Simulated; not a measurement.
# TlCl seen along its three axes

TlCl in the hexagonal space group P6₃/mmc, a = 5.345 Å and c = 6.308 Å. Cell and atoms were relaxed with PBEsol.

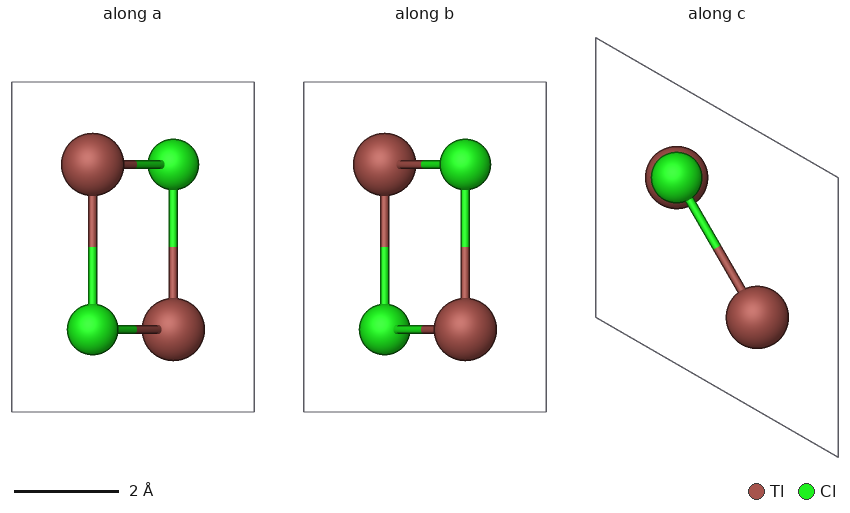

Down c the outline of the cell is a rhombus with angles of 60° and 120°, 5.35 Å on a side. The other two views show the cell's height c = 6.31 Å.

Atoms that lie behind one another merge in such a view: the 4 balls drawn show at 4 places down a, 4 places down b and 2 places down c.

The structure was constructed for the calculation and doesn't come from an experiment.

Measured cost: 7.2 s on 4 threads of Arm Neoverse V2, shared host (cell relaxation, PBEsol, TlCl, 4 atoms, k-mesh 6×6×4, cutoff 420 eV).
